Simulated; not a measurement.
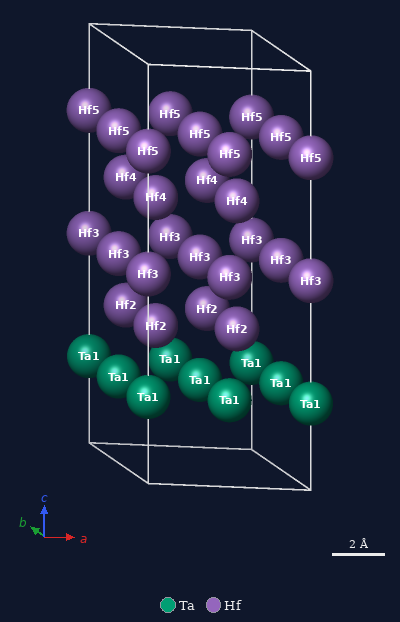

**Figure 1.** The structure (spheres-only view of the 2 × 2 repeat of the cell, with the vacuum cut short, seen slightly off an axis; atoms are numbered from 1 in the order of the input).

## Single-point calculation, with input and output: Hf$_{4}$Ta

The run: single-point calculation of Hf$_{4}$Ta (slab, 5 atoms in the cell). Method and program: DFT, PBE, PAW with the program's default frozen-core files, scalar-relativistic, no spin polarisation.

It belongs to a series of runs on one base structure; here: Ta in place of Hf in the outer layer, PAW files. Figures and captions count atoms from 1; the log counts them from 0 in places.

### Input
```yaml
crystal:
  lattice:
    - [3.2032284315, 0.0, 0.0]
    - [-1.6016142158, 2.7740771958, 0.0]
    - [0.0, 0.0, 26.1459]
  atoms:
    - { symbol: Ta, position: [0.0, 0.0, 0.3100409766] }
    - { symbol: Hf, position: [0.3333333333, 0.6666666667, 0.4010673952] }
    - { symbol: Hf, position: [0.0, 0.0, 0.4999999953] }
    - { symbol: Hf, position: [0.3333333333, 0.6666666667, 0.5989326157] }
    - { symbol: Hf, position: [0.0, 0.0, 0.689959017] }
kpoints:
  mp_grid: { grid: [12, 12, 1] }
scf:
  occupations: { method: fermi_dirac, width: 0.1 }
hamiltonian:
  xc: pbe
  pseudopotentials: { kind: paw }
output:
  forces: true
  stress: true
  eigenvalues: true
efield:
  axis: 3
  amplitude: 0
  dipole_correction: true
```

Launch command:
```bash
dft run input.yaml --threads 2 --pin off --max-ram 4096MiB --backend cpu --events-out ev --progress --plain --runs-dir out
```

### Output
```
Engine: dft, x86_64-unknown-linux-gnu
Pseudopotentials: kind: paw
Pseudopotential: Ta, paw, valence charge 13, recommended cutoff 420 eV (normal), Ta.paw
Pseudopotential: Hf, paw, valence charge 26, recommended cutoff 420 eV (normal), Hf.paw
Functional definition: PBE
  parameter kappa = 0.804
  parameter beta = 0.06672455060314922
  exchange = pbe_x(kappa = kappa, mu = beta*pi^2/3)
  correlation = pbe_c(beta = beta)
Crystal: 5 atoms, lattice volume = 232.333 Å³
Basis set: ecut = 420 eV, 4599 PW (Γ), exchange–correlation on 48×48×360 points (8 copies of the dense FFT grid, shifted against one another)
Bands: 71, of which v1, the nominal top of the filled ones, is band 59 counted from 1 (58 counted from 0)
Symmetry: 6 space group operations
Space group: P3m1 (ITA 156), of the structure as read, at distance tolerance 6.1e-5 Å
k-points: 19 of 144 (time reversal used)
Non-local potential: Ta, projectors of the file, l = 0: 3, l = 1: 2, l = 2: 2, l = 3: 1
Non-local potential: Hf, projectors of the file, l = 0: 3, l = 1: 2, l = 2: 2, l = 3: 3
PAW form: soft (Blöchl's): semilocal exchange-correlation on the pseudo side does not see the compensation charge
PAW one-centre angular grid: Ta, 590 points (default); XC on 64 Gauss nodes
PAW one-centre angular grid: Hf, 590 points (default); XC on 64 Gauss nodes
Initial density: superposition of atomic densities (neutral atoms: chi_scale 0, normalization atom), corrected by the library's trained network
Initial wavefunctions: pseudopotential atomic-orbital guess
Functional: x = pbe(κ = 0.804, μ = 0.2195149727645171), c = pbe(β = 0.06672455060314922)
SCF iter   1: F=—  HF=-72815.219560 eV  |F-HF|=—  |Δ(HF+E_count)|=         —  Δρ=1.23e-2  dr2=1.53e1  ethr=1.77e-3  p=0.033 e·Å  D=2.60e-2 V/Å  ΔV_dip=-0.68 eV  dr2_dipole=5.40e0  V_vac-E_F(+/−)=4.44/5.12 eV  ⟨swp⟩=5.7  Hψ=5160  notcnv=0  defer=2
efield: sawtooth ramp at fractional position 0.9500 (placed from the atoms, in the widest stretch of the axis that holds none; the zero of the levels goes with the place), width 0.1000; the density the first Hamiltonian is built on has a dipole p = 0.033 e·Å; the dipole correction subtracts the counter field D = 2.60e-2 V/Å, which shifts the + side's vacuum level by -0.68 eV against the − side's; the planar-averaged density in the ramp window peaks in size at 1.2e-4 e/Å³
preconditioner: auto → LDOS  [metal: Δε(μ)=0.016 eV  Ē_g=17.399 eV  σ=0.100 eV  W_gap=0.04  n_scr=62 (ndim 8)  ℏωp=25.2 eV  f_vac=0.479  D(μ)=7.18/eV (n_scr^D=48)  β→1.0]
SCF iter   2: F=—  HF=-72815.030845 eV  |F-HF|=—  |Δ(HF+E_count)|=   1.89e-1  Δρ=2.89e-3  dr2=8.99e-2  ethr=1.77e-3  p=0.015 e·Å  D=1.15e-2 V/Å  ΔV_dip=-0.30 eV  dr2_dipole=2.21e-4  V_vac-E_F(+/−)=4.36/4.66 eV  ⟨swp⟩=2.1  Hψ=1711  notcnv=1  defer=9
SCF iter   3: F=—  HF=-72815.029633 eV  |F-HF|=—  |Δ(HF+E_count)|=   1.21e-3  Δρ=1.53e-3  dr2=2.06e-2  ethr=7.68e-5  p=0.013 e·Å  D=9.79e-3 V/Å  ΔV_dip=-0.26 eV  dr2_dipole=7.62e-4  V_vac-E_F(+/−)=4.39/4.65 eV  ⟨swp⟩=2.0  Hψ=2525  notcnv=0  defer=9
SCF iter   4: F=—  HF=-72815.027979 eV  |F-HF|=—  |Δ(HF+E_count)|=   1.65e-3  Δρ=3.72e-4  dr2=6.34e-4  ethr=1.76e-5  p=0.013 e·Å  D=1.01e-2 V/Å  ΔV_dip=-0.26 eV  dr2_dipole=6.00e-6  V_vac-E_F(+/−)=4.37/4.63 eV  ⟨swp⟩=2.0  Hψ=2476  notcnv=0  defer=9
SCF iter   5: F=—  HF=-72815.028001 eV  |F-HF|=—  |Δ(HF+E_count)|=   2.27e-5  Δρ=1.60e-4  dr2=9.70e-5  ethr=5.42e-7  p=0.013 e·Å  D=9.75e-3 V/Å  ΔV_dip=-0.26 eV  dr2_dipole=1.20e-5  V_vac-E_F(+/−)=4.37/4.62 eV  ⟨swp⟩=2.5  Hψ=2326  notcnv=0  defer=9
SCF iter   6: F=—  HF=-72815.027890 eV  |F-HF|=—  |Δ(HF+E_count)|=   1.12e-4  Δρ=7.81e-5  dr2=3.46e-5  ethr=8.29e-8  p=0.012 e·Å  D=9.65e-3 V/Å  ΔV_dip=-0.25 eV  dr2_dipole=6.58e-6  V_vac-E_F(+/−)=4.36/4.61 eV  ⟨swp⟩=2.0  Hψ=2305  notcnv=0  defer=9
SCF iter   7: F=—  HF=-72815.027893 eV  |F-HF|=—  |Δ(HF+E_count)|=   2.88e-6  Δρ=2.16e-5  dr2=1.71e-6  ethr=2.96e-8  p=0.012 e·Å  D=9.60e-3 V/Å  ΔV_dip=-0.25 eV  dr2_dipole=4.84e-9  V_vac-E_F(+/−)=4.36/4.61 eV  ⟨swp⟩=2.0  Hψ=2142  notcnv=0  defer=9
SCF iter   8: F=—  HF=-72815.027894 eV  |F-HF|=—  |Δ(HF+E_count)|=   1.67e-6  Δρ=1.00e-5  dr2=5.95e-7  ethr=1.46e-9  p=0.012 e·Å  D=9.55e-3 V/Å  ΔV_dip=-0.25 eV  dr2_dipole=2.25e-8  V_vac-E_F(+/−)=4.36/4.61 eV  ⟨swp⟩=2.2  Hψ=2485  notcnv=0  defer=9
SCF iter   9: F=-72815.027895 eV  HF=-72815.027894 eV  |F-HF|=3.29e-8  |Δ(HF+E_count)|=   2.69e-7  Δρ=3.52e-6  dr2=6.14e-8  ethr=8.55e-11  p=0.012 e·Å  D=9.53e-3 V/Å  ΔV_dip=-0.25 eV  dr2_dipole=2.69e-9  V_vac-E_F(+/−)=4.36/4.61 eV  ⟨swp⟩=9.4  Hψ=7440  notcnv=0
SCF 1 converged in 9 iterations: F = -72815.027895 eV  dr2 = 6.14e-8
  greatest PAW one-centre occupation: 0.999 electrons in one spin orbital (limit 2), on the Ta atom at site 0 (counted from 0), in its partial waves of l = 0
```

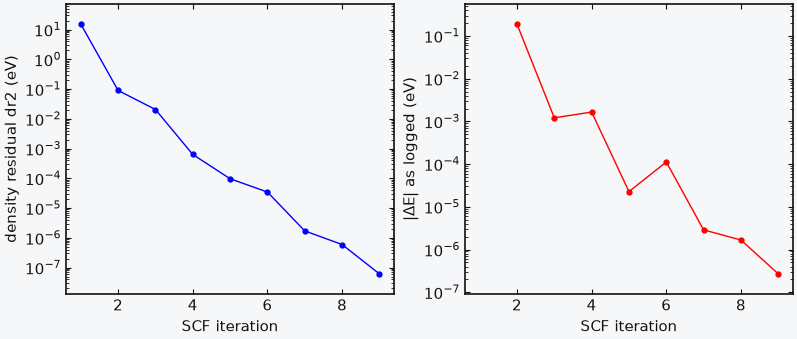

**Figure 2.** Convergence of the self-consistent field: density residual dr2 and size of the energy change against the SCF iteration. The residual falls at every step.

```
SCF converged after 9 iterations
Free energy (F): -72815.027895 eV
Harris-Foulkes:  -72815.027894 eV  (|F-HF|=3.29e-8)
Internal energy: -72814.807298 eV  (E = F + TS)
E sigma→0 (E₀):  -72814.917596 eV
Entropy (-TS):   -0.220596 eV (-44.119 meV/atom)
Fermi energy:    6.873126 eV
Dipole field:    D = 0.009465 V/Å  (p = 0.012152 e·Å, saw-weighted, corrected)
Work function:   Φ+ = 4.3601 eV   Φ− = 4.6076 eV
Levels:          The Fermi level and band energies are counted from a zero that moves with the ramp; work functions are not
--- Per-component energies (eV) ---
  E_band       = -1474.367632
  E_kinetic    = 2053.912312
  E_local      = -212271.451991  (includes V_loc(G=0)·N_el)
  E_nonlocal   = -4963.914152
  E_hartree    = 104696.715002
  E_xc         = -1414.214323
  E_vxc        = -1262.460499  (∫ρ·V_xc dr)
  E_paw        = -36106.437881  (= ΣΔE_a)
  E_vpaw       = 5576.699921  (= ΣTr[D̂ρ^β])
  E_aug_tail   = 0.000133  (compensation charges beyond the density's cutoff)
  E_efield     = 0.000058  (sawtooth field / dipole correction)
  E_vefield    = -0.610981  (∫n·V_field dr)
  E_ewald      = 75190.583543
  E_smearing   = -0.220596  (= −TS)
  E_closure    = -0.000000  (closes the sum)
  Σ components = -72815.027895   (vs F -72815.027895, Δ=0.00e0)
--- Forces (eV/Å), atoms counted from 1 ---
  atom   1  Ta     0.00000000    -0.00000000     0.57393322
  atom   2  Hf     0.00000000     0.00000000    -0.52060966
  atom   3  Hf    -0.00000000    -0.00000000    -0.10489172
  atom   4  Hf     0.00000000     0.00000000     0.06217789
  atom   5  Hf    -0.00000000    -0.00000000    -0.01060158
  max |Σ_I F_I| component: 8.15e-6 eV/Å
--- Stress (GPa, compression-positive) ---
       -3.218365      -0.000000      -0.000000
       -0.000000      -3.218365      -0.000000
        0.000000      -0.000000      -0.962900
  P = ⅓ Tr σ = -2.4665 GPa (-24.665 kbar)
--- Band table (eV; the first three rows and the last of 19) ---
  k-point 0: bands = ["-61.3850", "-55.2246", "-55.0190", "-54.9783", "-54.8594", "-27.9576", "-27.5701", "-27.5701", "-24.1615", "-23.9191", "-23.5910", "-23.5813", "-23.5813", "-23.4236", "-23.4236", "-23.3460", "-23.3460", "-23.3427", "-23.2438", "-23.2438", "-5.2174", "-5.1873", "-5.1873", "-5.1856", "-5.1837", "-5.1837", "-5.1091", "-5.0016", "-4.9818", "-4.9724", "-4.9724", "-4.9618", "-4.9618", "-4.9560", "-4.9447", "-4.9389", "-4.9389", "-4.9260", "-4.9260", "-4.9210", "-4.8713", "-4.8373", "-4.8324", "-4.8216", "-4.8216", "-4.8049", "-4.8049", "-4.7594", "-0.2040", "0.4540", "1.5612", "2.5350", "3.0719", "6.5051", "6.7612", "7.2752", "7.2752", "7.3079", "7.3849", "7.7931", "7.7931", "7.9467", "7.9534", "7.9534", "8.1189", "8.1189", "8.3465", "8.6378", "8.6378", "9.4867", "9.4867"]
  k-point 1: bands = ["-61.3836", "-55.2222", "-55.0163", "-54.9762", "-54.8573", "-27.9539", "-27.5958", "-27.5762", "-24.1500", "-23.9126", "-23.6362", "-23.5910", "-23.5845", "-23.4581", "-23.4335", "-23.3878", "-23.3544", "-23.3345", "-23.2769", "-23.2511", "-5.2160", "-5.1879", "-5.1861", "-5.1856", "-5.1839", "-5.1823", "-5.1130", "-4.9984", "-4.9803", "-4.9729", "-4.9710", "-4.9629", "-4.9612", "-4.9540", "-4.9422", "-4.9400", "-4.9388", "-4.9282", "-4.9268", "-4.9242", "-4.8752", "-4.8342", "-4.8310", "-4.8219", "-4.8202", "-4.8073", "-4.8054", "-4.7634", "-0.0004", "0.6513", "1.7520", "2.7346", "3.2790", "6.3642", "6.7232", "6.9619", "7.1077", "7.3165", "7.4295", "7.6449", "7.6715", "7.8879", "7.9203", "8.1022", "8.1250", "8.2566", "8.3171", "8.6457", "8.7981", "9.3725", "9.4039"]
  k-point 2: bands = ["-61.3797", "-55.2155", "-55.0091", "-54.9705", "-54.8515", "-27.9438", "-27.6655", "-27.5928", "-24.1198", "-23.8975", "-23.7425", "-23.6229", "-23.6174", "-23.5426", "-23.4712", "-23.4605", "-23.3773", "-23.3596", "-23.3390", "-23.2709", "-5.2124", "-5.1923", "-5.1873", "-5.1859", "-5.1815", "-5.1733", "-5.1232", "-4.9898", "-4.9785", "-4.9715", "-4.9673", "-4.9656", "-4.9600", "-4.9497", "-4.9425", "-4.9393", "-4.9355", "-4.9345", "-4.9328", "-4.9260", "-4.8853", "-4.8291", "-4.8252", "-4.8215", "-4.8164", "-4.8131", "-4.8071", "-4.7734", "0.5786", "1.2052", "2.2752", "3.2751", "3.8359", "5.9766", "6.3727", "6.5703", "6.6615", "6.8594", "7.1441", "7.4603", "7.7305", "7.8185", "8.0161", "8.2367", "8.2424", "8.5007", "8.6477", "8.6520", "9.1657", "9.2316", "9.4184"]
  k-point 18: bands = ["-61.3608", "-55.1834", "-54.9737", "-54.9435", "-54.8239", "-27.8953", "-27.8345", "-27.8298", "-24.0281", "-24.0049", "-23.9864", "-23.8548", "-23.8334", "-23.8158", "-23.7167", "-23.6471", "-23.5866", "-23.5669", "-23.4696", "-23.4052", "-5.2037", "-5.2027", "-5.1917", "-5.1772", "-5.1771", "-5.1724", "-5.1280", "-4.9860", "-4.9759", "-4.9685", "-4.9618", "-4.9614", "-4.9553", "-4.9514", "-4.9476", "-4.9406", "-4.9347", "-4.9345", "-4.9344", "-4.9318", "-4.8908", "-4.8269", "-4.8266", "-4.8232", "-4.8143", "-4.8126", "-4.8094", "-4.7790", "4.7451", "4.8665", "5.0279", "5.1004", "5.1655", "5.3667", "5.3800", "5.5324", "5.7506", "6.5362", "6.6172", "6.7827", "6.9420", "6.9553", "7.0620", "7.3515", "8.8627", "9.2906", "10.1016", "10.3603", "10.8526", "11.5975", "11.7029"]
```

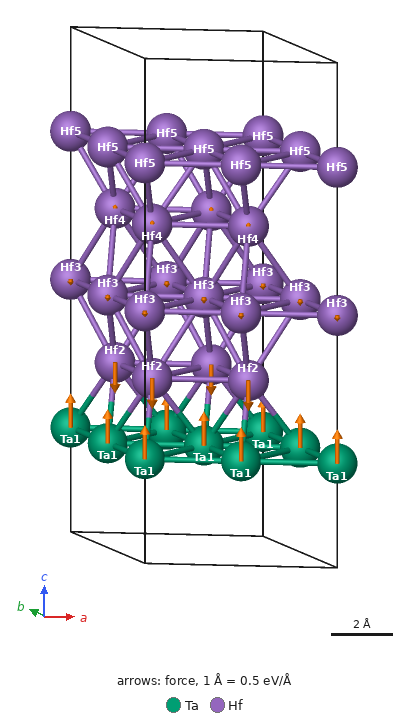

**Figure 3.** Forces on the atoms as orange arrows (ball-and-stick view of the 2 × 2 repeat of the cell, with the vacuum cut short, seen slightly off an axis; atoms are numbered from 1 in the order of the input); the smallest are left out. The largest act on Ta1 (0.57 eV/Å); Hf2 (0.52 eV/Å). The geometry is not a stationary point of this energy.

### Key numbers

| quantity | value |
| --- | --- |
| outcome | converged |
| electrons treated | 117 |
| free energy | −72815.0279 eV |
| Fermi energy | 6.873 eV |
| largest force (length of the vector) | 0.574 eV/Å |
| hardware | 2 threads of Intel Xeon (Granite Rapids), 64 GiB of memory available, shared host |
| wall time | 7.8 s (CPU time 15 s) |
| peak memory | 0.68 GiB |

### Notes

Spin–orbit coupling is left out, which matters for Hf and Ta.
